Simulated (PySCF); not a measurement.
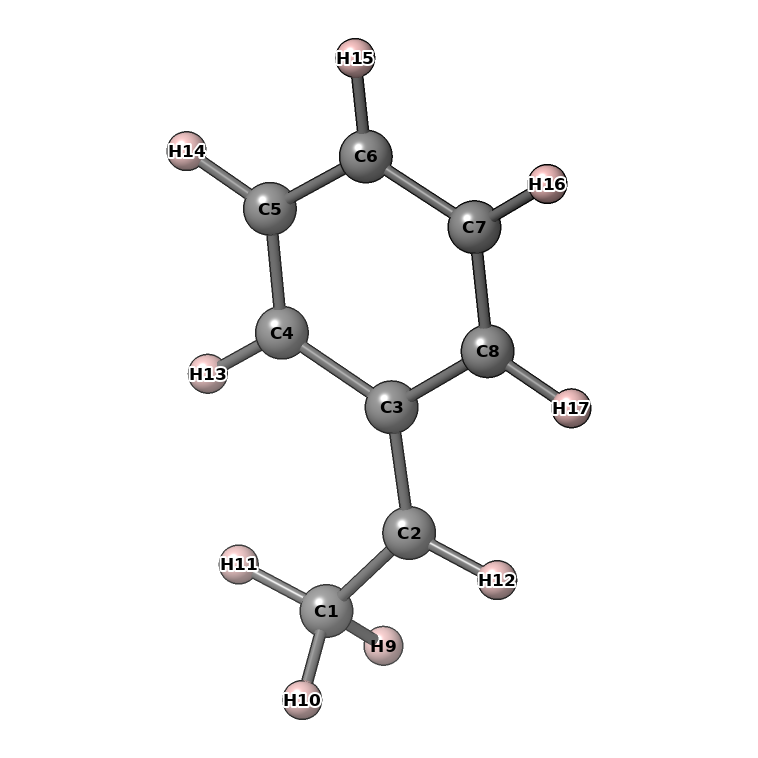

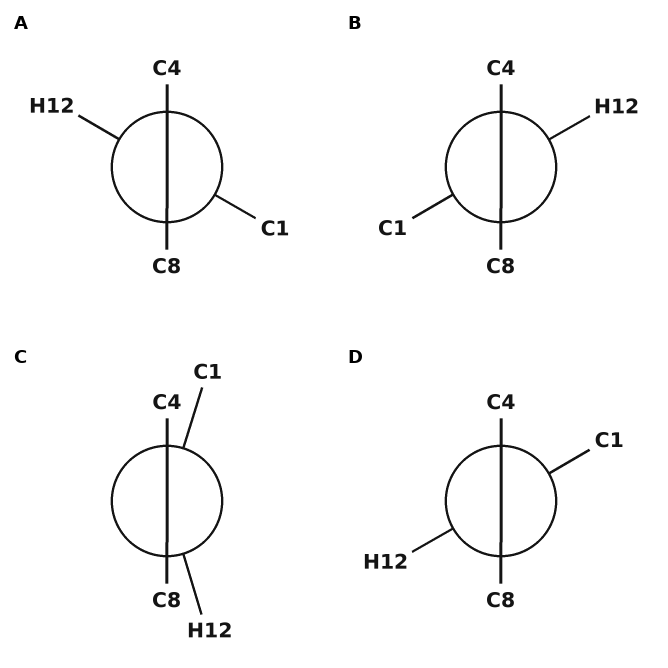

Distant atoms are faded towards the background colour. Bonds that would overlap in a projection are set slightly apart. Charge +1, singlet. Computed geometry: PBE0-D3(BJ)/def2-SVP optimisation. No frequency run is at hand to confirm it as a minimum.

> Which Newman projection shows the view along C3–C2, with C3 in front?

C. The torsion angle C4–C3–C2–C1 is 0°, synperiplanar (eclipsed).

Time and hardware: the PBE0-D3(BJ)/def2-SVP geometry optimisation behind this needed 2.2 min of wall time on one thread of Arm Neoverse V1. Shared host.
